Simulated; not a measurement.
A series of calculations on Si$_{2}$H$_{7}$Br

## 1. Relaxation

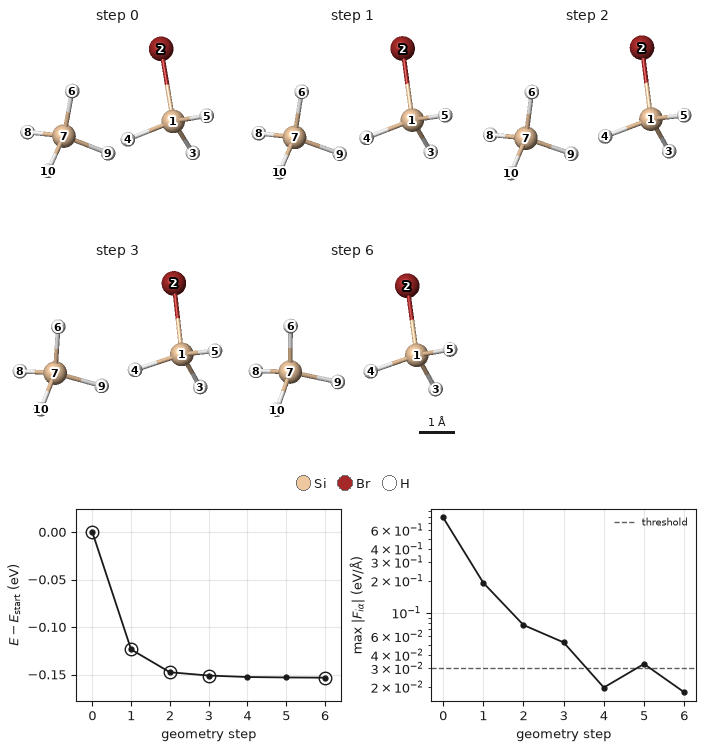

Frames of a relaxation of Si2H7Br, marked on the history of the run. A ball-and-stick model, seen at a tilt.

The run was meant to prepare an end point of a later path (reaction) calculation, from a guessed geometry; whether the relaxed structure still is that end point isn't judged here.

Theory: RKS B3LYP-D4/def2-SVP.

Input
```yaml
crystal:
  periodic: [false, false, false]
  atoms:
    - { symbol: Si, position_ang: [-1.72279, 0.108836, -0.454066] }
    - { symbol: Br, position_ang: [-1.347821, -2.133877, -0.188661] }
    - { symbol: H, position_ang: [-1.279626, 0.521391, -1.811386] }
    - { symbol: H, position_ang: [-0.981205, 0.842031, 0.60334] }
    - { symbol: H, position_ang: [-3.185929, 0.334151, -0.289533] }
    - { symbol: H, position_ang: [0.846881, -0.920392, 1.092376] }
    - { symbol: Si, position_ang: [1.693021, 0.054929, 0.441379] }
    - { symbol: H, position_ang: [3.115507, -0.397208, 0.461705] }
    - { symbol: H, position_ang: [1.263673, 0.211782, -0.977901] }
    - { symbol: H, position_ang: [1.598289, 1.378357, 1.122547] }
basis:
  gaussian: { orbitals: def2-SVP }
hamiltonian:
  xc: b3lyp
  dispersion: d4
relax:
  f_tol: 0.03
  max_steps: 50
output:
  orbitals: {}
```

Command:
```bash
dft run input.yaml --threads 2 --pin off --max-ram 3072MiB --backend cpu --events-out ev --progress --plain --runs-dir out
```

What happens along the run?

Answer. Over 6 geometry steps the energy falls by 0.153 eV. Largest force component: 0.79 eV/Å at the start, 0.018 eV/Å at the end. The largest move after the best rigid fit is that of H6, 0.48 Å. By element the largest moves are H 0.48 Å, Br 0.32 Å, Si 0.27 Å. Near-neighbour distances that change, for instance: Si1–Br2 2.289 → 2.242 Å, H6–Si7 1.446 → 1.489 Å. From step 0 to 1: Br2 moves most (0.19 Å), energy −0.124 eV. From step 1 to 2: H6 moves most (0.14 Å), energy −0.024 eV. From step 2 to 3: H6 moves most (0.11 Å), energy −0.003 eV. From step 3 to 6: Br and H atoms move most (0.12 Å), energy −0.002 eV.

| step | E − E(0), eV | largest force component, eV/Å |
| --- | --- | --- |
| 0 | 0.0000 | 0.7887 |
| 1 | -0.1236 | 0.1915 |
| 2 | -0.1475 | 0.0766 |
| 3 | -0.1510 | 0.0525 |
| 4 | -0.1526 | 0.0198 |
| 5 | -0.1530 | 0.0330 |
| 6 | -0.1533 | 0.0178 |

Limits of the set-up: the start holds two separate molecules, 2.6 Å apart at their closest, whose relative position is a soft coordinate.

## 2. Relaxation

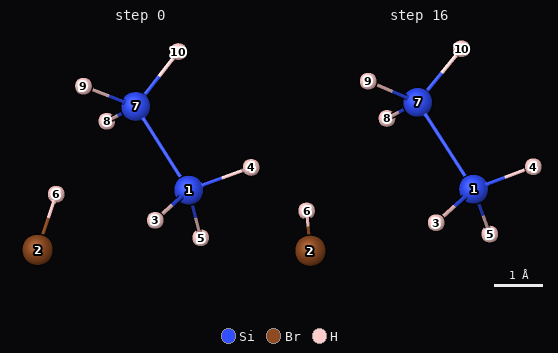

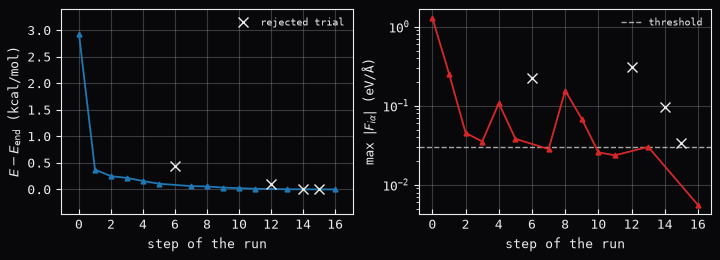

First and last geometry of a relaxation of Si₂H₇Br, with the history of the run. A ball-and-stick model, seen at a tilt.

The run was meant to prepare an end point of a later path (reaction) calculation, from a guessed geometry; whether the relaxed structure still is that end point isn't judged here.

Theory: RKS B3LYP-D4/def2-SVP. Settings: no spin polarisation; force threshold 0.03 eV/Å; at most 50 steps.

### Read the history and describe the run.

It converged. The largest move after the best rigid fit is that of H6, 0.78 Å. Largest moves by element: H 0.78 Å, Si 0.14 Å, Br 0.14 Å. Near-neighbour distances that change, for instance: Si1–Si7 2.261 → 2.360 Å, Br2–H6 1.479 → 1.429 Å. The energy falls by 2.94 kcal/mol in 12 accepted moves (16 points after the start). Largest force component: 1.3 eV/Å at the start, 0.0056 eV/Å at the end. The line search rejected the trial steps at points 6, 12, 14, 15 of the run, counted from 0. The forces were under the threshold at step 7 (counted from 0), but the run went on from there. The run took 49 s on 2 threads of AMD EPYC 7B13 (Zen 3), on a shared host, peak memory 0.25 GiB.

## 3. Path

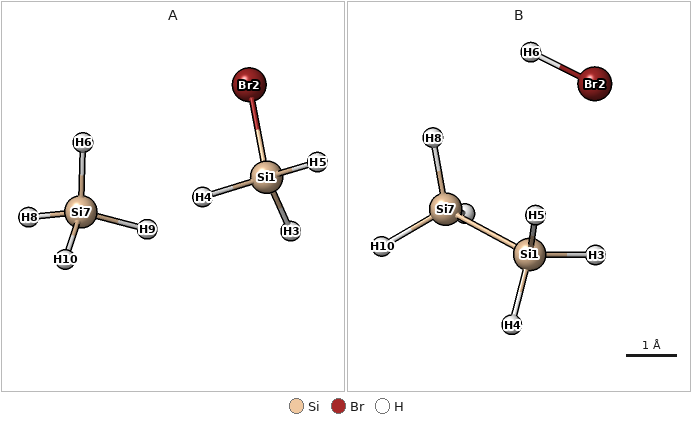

The two relaxed end points of a path for Si$_{2}$H$_{7}$Br, made up at the start of SiH₃Br and SiH4. The picture is a ball-and-stick view, seen at a tilt.

Theory: RKS B3LYP-D4/def2-SVP.

Run with 7 movable images; climbing image; force threshold 0.05 eV/Å; iteration limit 60.

Start:
```xyz
10

Si   -1.9772    0.1002   -0.5385
Br   -1.5699   -2.1008   -0.4133
H    -1.5332    0.5952   -1.8679
H    -1.2223    0.7846    0.5439
H    -3.4372    0.3228   -0.3628
H     1.2103   -0.8962    1.4054
Si    1.9481    0.0564    0.5302
H     3.3818   -0.3429    0.4405
H     1.3461    0.0476   -0.8344
H     1.8535    1.4331    1.0967
```

End:
```xyz
10

Si   -1.1929    0.8191   -0.2628
Br   -0.3480   -2.9547   -0.3546
H    -1.5710    0.0870   -1.5047
H    -1.5413    2.2616   -0.4407
H    -1.9834    0.2829    0.8835
H     0.6077   -2.8796    0.7045
Si    1.1193    0.6238    0.1667
H     1.3887   -0.4381    1.1825
H     1.8684    0.2863   -1.0791
H     1.6525    1.9117    0.7045
```

Predict the minimum-energy path and its barrier.

The energy climbs by 238.1 kJ/mol to image 5 and then falls by 158.3 kJ/mol, so the end point sits at +79.8 kJ/mol. Image 1 lies below both ends, at −1.8 kJ/mol, which points to an intermediate minimum that so few images don't resolve. Breaking: H6–Si7 (1.49 → 1.72 at the top → 3.58 Å), Si1–Br2 (2.24 → 2.87 at the top → 3.87 Å). Forming: Br2–H6 (3.53 → 1.98 at the top → 1.43 Å), Si1–Si7 (4.07 → 2.64 at the top → 2.36 Å). The band converged in 33 iterations. The largest component of the band force went from 5.3 to 0.039 eV/Å. The climbing image converged on the top of the path. Its vibrational analysis gives one imaginary mode (739i cm⁻¹), as a transition state must have.

Energies of the converged images:

```tsv
image	path (Å)	E (kJ/mol)
0	0.00	0.0
1	2.19	-1.8
2	4.37	1.1
3	6.55	0.8
4	8.73	19.3
5	10.91	238.1
6	12.69	84.0
7	14.47	81.2
8	16.26	79.8
```

The geometry at the top of the path:

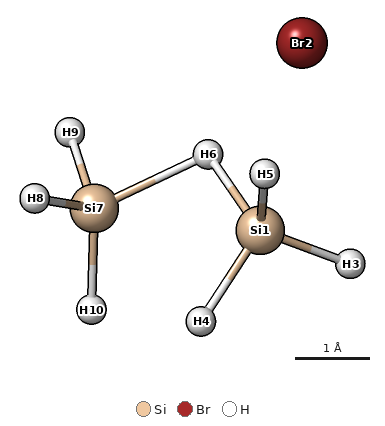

Limits of the set-up: the start holds two separate molecules, 3.0 Å apart at their closest, whose relative position is a soft coordinate.
